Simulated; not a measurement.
Geometry relaxation, with input and output: ZrH2BrCl2OF (part 1 of 2)

The run: geometry relaxation of ZrH2BrCl2OF. Method and program: RKS BLYP/def2-SVP.

The input holds or restrains some coordinates. It belongs to a series of runs on one base structure; here: pulled along the bonds that form and break, towards end B. Figures and captions count atoms from 1; the log counts them from 0 in places.

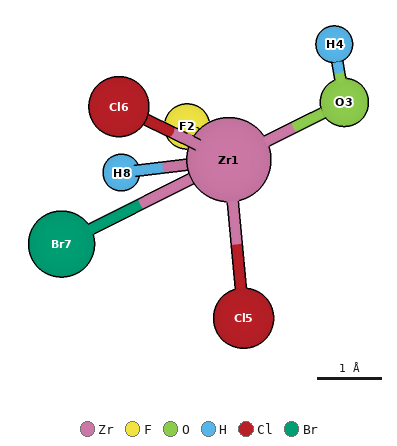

Fig. 1: The input geometry (ball-and-stick view, seen at a tilt; atoms are numbered from 1 in the order of the input). Sticks mark near contacts. Bond lengths as drawn: Br–Zr 3.00 Å, Cl–Zr 2.52 Å, F–Zr 2.33 Å, H–O 1.01 Å, H–Zr 2.55 Å and O–Zr 2.07 Å.

Input file:
```yaml
crystal:
  periodic: [false, false, false]
  atoms:
    - { symbol: Zr, position_ang: [0.0, 0.0, 0.0] }
    - { symbol: F, position_ang: [0.0, 0.0, 2.33] }
    - { symbol: O, position_ang: [1.952, 0.0, -0.6893] }
    - { symbol: H, position_ang: [2.2684, -0.9521, -0.806] }
    - { symbol: Cl, position_ang: [-1.1869, 2.0563, -0.8392] }
    - { symbol: Cl, position_ang: [-1.1869, -2.0563, -0.8392] }
    - { symbol: Br, position_ang: [-2.847, 0.0, 0.946] }
    - { symbol: H, position_ang: [-1.2875, 0.0, 2.203] }
basis:
  gaussian: { orbitals: def2-SVP }
hamiltonian:
  xc: blyp
relax:
  f_tol: 0.15
  max_steps: 25
  restrain:
    - { distance: [0, 6], at: 2.7, k: 30.0 }
    - { distance: [7, 1], at: 0.92, k: 30.0 }
    - { distance: [0, 1], at: 3.18, k: 30.0 }
    - { distance: [7, 6], at: 2.75, k: 30.0 }
output:
  orbitals: {}
```

Machine: 4 threads of Arm Neoverse V2, 24 GiB of memory available, shared host.

Launched with:
```bash
dft run input.yaml --threads 4 --pin off --max-ram 5120MiB --backend cpu --events-out ev --progress --plain --runs-dir out
```

Output:
```
The last accepted step is kept in [file] (removed where the run ends without a failure and the disk answers)
Engine: dft, aarch64-unknown-linux-gnu
Functional definition: BLYP
  parameter beta = 0.0042
  parameter a = 0.04918
  parameter b = 0.132
  parameter c = 0.2533
  parameter d = 0.349
  exchange = b88_x(beta = beta)
  correlation = lyp_c(a = a, b = b, c = c, d = d)
1420 factors; their error is unknown
mean field evaluation 1: about -101143.7318 eV, gradient 7.2e1 eV
mean field evaluation 2: about -100824.5421 eV, gradient 3.1e2 eV
mean field evaluation 4: about -101142.2919 eV, gradient 6.8e1 eV
mean field evaluation 8: about -101153.9563 eV, gradient 7.7e-1 eV
mean field evaluation 16: about -101153.8608 eV, gradient 6.4e-3 eV
mean field -101153.86077418 eV, -3717.3358189018 hartree, gradient 5.7e-5 eV, S^2 0.000000; 0 other end points of the search recorded, 0 dependent functions left out
the calculation of the forces begins
reference -101153.86122460 eV, -3717.3358354543 hartree; 50, 50 occupied and 87, 87 virtual orbitals, 1420 factors
relax step   1: F+E_penalty+E_count = -101153.86077418 eV  Δ(F+E_penalty+E_count) = +0.000e0 eV  max|allowed force component| = 1.981e0 eV/Å  E_restraint = 22.65299304 eV  max|allowed force component, restraints' pulls added| = 2.877e1 eV/Å  Δτ_max = 0.0000 Å  (32 SCF iters, accepted)
  distance Zr 0 - Br 6 = 3.0001 Å
  distance H 7 - F 1 = 1.2937 Å
  distance Zr 0 - F 1 = 2.3300 Å
  distance H 7 - Br 6 = 2.0030 Å
these checks for a lower state are left out or cut short: starts, cluster_reference, orbital_swaps, neighbouring_geometries, increment
1420 factors; their error is unknown
mean field -101153.79428610 eV, -3717.3333755099 hartree, gradient 1.6e-5 eV, S^2 0.000000; 0 other end points of the search recorded, 0 dependent functions left out
[... from here on the field's lines of each further geometry are left out, up to the last ...]
relax step   2: F+E_penalty+E_count = -101153.79428610 eV  Δ(F+E_penalty+E_count) = +6.649e-2 eV  max|allowed force component| = 2.470e0 eV/Å  E_restraint = 8.54365730 eV  max|allowed force component, restraints' pulls added| = 1.764e1 eV/Å  Δτ_max = 0.1948 Å  (39 SCF iters, accepted)
relax step   3: F+E_penalty+E_count = -101153.78863235 eV  Δ(F+E_penalty+E_count) = +5.654e-3 eV  max|allowed force component| = 2.310e0 eV/Å  E_restraint = 1.76794438 eV  max|allowed force component, restraints' pulls added| = 6.531e0 eV/Å  Δτ_max = 0.1931 Å  (38 SCF iters, accepted)
relax step   4: F+E_penalty+E_count = -101154.35521631 eV  Δ(F+E_penalty+E_count) = -5.666e-1 eV  max|allowed force component| = 1.906e0 eV/Å  E_restraint = 0.07108498 eV  max|allowed force component, restraints' pulls added| = 1.801e0 eV/Å  Δτ_max = 0.1942 Å  (37 SCF iters, accepted)
relax step   5: F+E_penalty+E_count = -101154.95187338 eV  Δ(F+E_penalty+E_count) = -5.967e-1 eV  max|allowed force component| = 8.801e-1 eV/Å  E_restraint = 0.03828894 eV  max|allowed force component, restraints' pulls added| = 2.332e0 eV/Å  Δτ_max = 0.1999 Å  (38 SCF iters, accepted)
relax step   6: F+E_penalty+E_count = -101155.29874499 eV  Δ(F+E_penalty+E_count) = -3.469e-1 eV  max|allowed force component| = 7.900e-1 eV/Å  E_restraint = 0.01917938 eV  max|allowed force component, restraints' pulls added| = 1.063e0 eV/Å  Δτ_max = 0.1905 Å  (37 SCF iters, accepted)
relax step   7: F+E_penalty+E_count = -101155.52859736 eV  Δ(F+E_penalty+E_count) = -2.299e-1 eV  max|allowed force component| = 8.057e-1 eV/Å  E_restraint = 0.01014310 eV  max|allowed force component, restraints' pulls added| = 3.712e-1 eV/Å  Δτ_max = 0.1950 Å  (37 SCF iters, accepted)
relax step   8: F+E_penalty+E_count = -101155.69560104 eV  Δ(F+E_penalty+E_count) = -1.670e-1 eV  max|allowed force component| = 7.701e-1 eV/Å  E_restraint = 0.01347197 eV  max|allowed force component, restraints' pulls added| = 5.565e-1 eV/Å  Δτ_max = 0.1937 Å  (37 SCF iters, accepted)
relax step   9: F+E_penalty+E_count = -101155.78694020 eV  Δ(F+E_penalty+E_count) = -9.134e-2 eV  max|allowed force component| = 7.369e-1 eV/Å  E_restraint = 0.01177129 eV  max|allowed force component, restraints' pulls added| = 2.735e-1 eV/Å  Δτ_max = 0.1950 Å  (36 SCF iters, accepted)
relax step  10: F+E_penalty+E_count = -101155.84279201 eV  Δ(F+E_penalty+E_count) = -5.585e-2 eV  max|allowed force component| = 6.908e-1 eV/Å  E_restraint = 0.01327302 eV  max|allowed force component, restraints' pulls added| = 4.066e-1 eV/Å  Δτ_max = 0.2000 Å  (36 SCF iters, accepted)
relax step  11: F+E_penalty+E_count = -101155.87182350 eV  Δ(F+E_penalty+E_count) = -2.903e-2 eV  max|allowed force component| = 6.742e-1 eV/Å  E_restraint = 0.01520509 eV  max|allowed force component, restraints' pulls added| = 1.873e-1 eV/Å  Δτ_max = 0.0908 Å  (31 SCF iters, accepted)
relax step  12: F+E_penalty+E_count = -101155.87310640 eV  Δ(F+E_penalty+E_count) = -1.283e-3 eV  max|allowed force component| = 1.863e0 eV/Å  E_restraint = 0.01767592 eV  max|allowed force component, restraints' pulls added| = 1.863e0 eV/Å  Δτ_max = 0.1952 Å  (35 SCF iters, rejected (line search))
relax step  13: F+E_penalty+E_count = -101155.89807934 eV  Δ(F+E_penalty+E_count) = -2.626e-2 eV  max|allowed force component| = 6.947e-1 eV/Å  E_restraint = 0.01497566 eV  max|allowed force component, restraints' pulls added| = 1.202e-1 eV/Å  Δτ_max = 0.0961 Å  (32 SCF iters, accepted)
relax step  14: F+E_penalty+E_count = -101155.92024164 eV  Δ(F+E_penalty+E_count) = -2.216e-2 eV  max|allowed force component| = 7.294e-1 eV/Å  E_restraint = 0.01232817 eV  max|allowed force component, restraints' pulls added| = 4.466e-1 eV/Å  Δτ_max = 0.0976 Å  (31 SCF iters, accepted)
relax step  15: F+E_penalty+E_count = -101155.95725480 eV  Δ(F+E_penalty+E_count) = -3.701e-2 eV  max|allowed force component| = 7.483e-1 eV/Å  E_restraint = 0.01441454 eV  max|allowed force component, restraints' pulls added| = 4.737e-1 eV/Å  Δτ_max = 0.1490 Å  (31 SCF iters, accepted)
relax step  16: F+E_penalty+E_count = -101155.99651788 eV  Δ(F+E_penalty+E_count) = -3.926e-2 eV  max|allowed force component| = 7.822e-1 eV/Å  E_restraint = 0.01683232 eV  max|allowed force component, restraints' pulls added| = 7.925e-1 eV/Å  Δτ_max = 0.1978 Å  (37 SCF iters, accepted)
relax step  17: F+E_penalty+E_count = -101156.03342886 eV  Δ(F+E_penalty+E_count) = -3.691e-2 eV  max|allowed force component| = 7.311e-1 eV/Å  E_restraint = 0.02214522 eV  max|allowed force component, restraints' pulls added| = 9.589e-1 eV/Å  Δτ_max = 0.1935 Å  (37 SCF iters, accepted)
the calculation of the forces begins
reference -101156.06639688 eV, -3717.4168740409 hartree; 50, 50 occupied and 87, 87 virtual orbitals, 1420 factors
relax step  18: F+E_penalty+E_count = -101156.06593575 eV  Δ(F+E_penalty+E_count) = -3.251e-2 eV  max|allowed force component| = 7.756e-1 eV/Å  E_restraint = 0.01588869 eV  max|allowed force component, restraints' pulls added| = 1.215e-1 eV/Å  Δτ_max = 0.1996 Å  (37 SCF iters, accepted)
  distance Zr 0 - Br 6 = 2.6720 Å
  distance H 7 - F 1 = 0.9339 Å
  distance Zr 0 - F 1 = 3.1717 Å
  distance H 7 - Br 6 = 2.7461 Å
1420 factors; their error is unknown
mean field evaluation 160: about -101155.4791 eV, gradient 1.6e1 eV
```

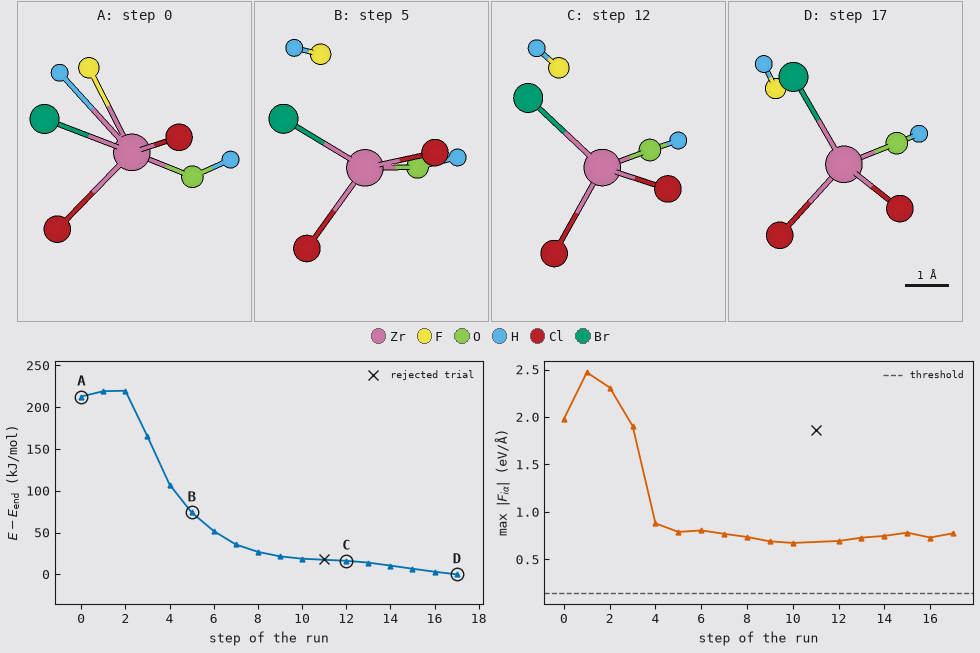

Fig. 2: Frames of the restrained relaxation (ball-and-stick view, seen at a tilt) above the curves, on which the letters mark them (the first geometry is step 0 here and step 1 in the log).

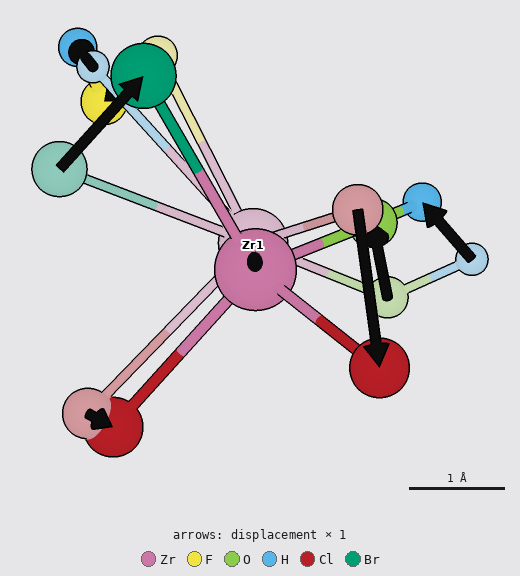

Fig. 3: Start (faint) and end (solid) with the displacements as black arrows, at true length (ball-and-stick view, seen at a tilt). The two geometries are laid on each other by the best rigid fit. Over 17 geometry steps the energy falls by 212.8 kJ/mol. Largest force component: 2 eV/Å at the start, 0.78 eV/Å at the end. The line search rejected the trial step at point 11 (counted from 0) and went back. Cl6 moves most after the best rigid fit: 1.70 Å. Largest moves by element: Cl 1.70 Å, Br 1.33 Å, O 1.17 Å, H 1.02 Å, F 0.95 Å, Zr 0.86 Å. Among the contacts that change: Zr1–F2 2.330 → 3.172 Å, Zr1–H8 2.552 → 3.320 Å, F2–H8 1.294 → 0.934 Å, Zr1–Br7 3.000 → 2.672 Å. New bonds form: F2–H8 (1.29 → 0.93 Å). Bonds break: Zr1–F2 (2.33 → 3.17 Å). Among the angles that change: O3–Zr1–Br7 178.9° → 114.8°, Zr1–O3–H4 109.5° → 171.1°, Cl5–Zr1–Br7 70.0° → 113.8°. (Atoms are counted from 1 in the order of the input.)

```
mean field -101156.06593575 eV, -3717.4168570947 hartree, gradient 1.2e-5 eV, S^2 0.000000; 1 other end points of the search recorded, 0 dependent functions left out
the calculation of the forces begins
reference -101156.06639688 eV, -3717.4168740409 hartree; 50, 50 occupied and 87, 87 virtual orbitals, 1420 factors
Total energy: -101156.06639688 eV, -3717.4168740409 hartree
Atom 0 at    -0.630417    -0.262135    -0.499729 Å, force    -0.495293    -0.127831     0.775575 eV/Å
Atom 1 at     0.137048     0.945748     2.330797 Å, force     0.388796     0.157565    -0.427941 eV/Å
Atom 2 at     1.149151    -0.823026    -0.138111 Å, force     0.028664    -0.014781     0.038766 eV/Å
Atom 3 at     2.081280    -0.968373     0.092243 Å, force    -0.016710     0.002703    -0.007987 eV/Å
Atom 4 at    -0.735219     2.025293    -1.093936 Å, force     0.002399     0.015495     0.031239 eV/Å
Atom 5 at    -1.243123    -1.442395    -2.444392 Å, force    -0.027491    -0.026281    -0.051101 eV/Å
Atom 6 at    -2.428678    -0.982639     1.340604 Å, force     0.654804     0.288494    -0.493542 eV/Å
Atom 7 at    -0.617942     0.555428     2.717823 Å, force    -0.535167    -0.295364     0.134991 eV/Å
Dipole moment:     0.490421    -0.145185     0.293773 e Å
```

Trajectory as extended XYZ (Å, eV, eV/Å), 18 frames, from step=1 to step=18:
```
8
Properties=species:S:1:pos:R:3:forces:R:3 step=1 energy=-101153.86077
Zr    0.0000    0.0000    0.0000   -1.3836   0.4215  -0.2466
F     0.0000    0.0000    2.3300   -1.4089  -0.0148  -1.9760
O     1.9520    0.0000   -0.6893   -1.9721  -1.4491   0.8285
H     2.2684   -0.9521   -0.8060   -0.0043   1.1457  -0.0396
Cl   -1.1869    2.0563   -0.8392    1.7142  -1.0517   0.0900
Cl   -1.1869   -2.0563   -0.8392    1.7526   0.9630   0.0557
Br   -2.8470    0.0000    0.9460    1.1390  -0.0198   1.9807
H    -1.2875    0.0000    2.2030    0.1631   0.0052  -0.6927
8
Properties=species:S:1:pos:R:3:forces:R:3 step=2 energy=-101153.79429
Zr   -0.1033    0.0045   -0.1600   -0.7001   0.2578   0.4373
F    -0.0356   -0.0002    2.4993   -2.4699  -0.0045  -1.9004
O     1.9197   -0.0126   -0.6787   -2.1321  -1.1322   0.6116
H     2.2695   -0.9430   -0.8068    0.0080   0.9019   0.0383
Cl   -1.1680    2.0497   -0.8429    1.3208  -0.2746  -0.4248
Cl   -1.1672   -2.0503   -0.8432    1.3757   0.2675  -0.4366
Br   -2.8767   -0.0003    0.8254    0.8367  -0.0170   1.4482
H    -1.1262    0.0001    2.3122    1.7609   0.0011   0.2264
8
Properties=species:S:1:pos:R:3:forces:R:3 step=3 energy=-101153.78863
Zr   -0.2126    0.0076   -0.2909    0.5319   0.0422   0.7998
F    -0.0694   -0.0013    2.6380    1.2303  -0.0030  -0.7967
O     1.8666   -0.0294   -0.6677   -2.3102  -0.8154   0.4842
H     2.2701   -0.9295   -0.8040   -0.0510   0.6944   0.1042
Cl   -1.1455    2.0587   -0.8626    0.8076   0.7400  -0.8483
Cl   -1.1432   -2.0580   -0.8628    0.8796  -0.6478  -0.8412
Br   -2.8709   -0.0002    0.7135    0.5309  -0.0111   1.1841
H    -0.9831    0.0001    2.4418   -1.6190   0.0008  -0.0862
8
Properties=species:S:1:pos:R:3:forces:R:3 step=4 energy=-101154.35522
Zr   -0.3200    0.0030   -0.3719    0.1522   0.1481   0.7809
F    -0.0234   -0.0031    2.7400    1.6245  -0.0074  -0.5873
O     1.6958   -0.0633   -0.6368   -1.1203  -1.0243   0.2180
H     2.2423   -0.8899   -0.7834   -0.4018   0.9450   0.2228
Cl   -1.0593    2.1476   -0.9778    0.5732   0.3725  -0.7078
Cl   -1.0547   -2.1456   -0.9809    0.5564  -0.4018  -0.7364
Br   -2.8324   -0.0001    0.6858    0.5221  -0.0360   0.9183
H    -0.9361   -0.0006    2.6303   -1.9063   0.0040  -0.1085
```

Cost: the BLYP/def2-SVP relaxation behind this (8 atoms in its input) took 49 s (wall time) on 4 threads of Arm Neoverse V2. The machine was shared, so the time is rough. The program was a development build.
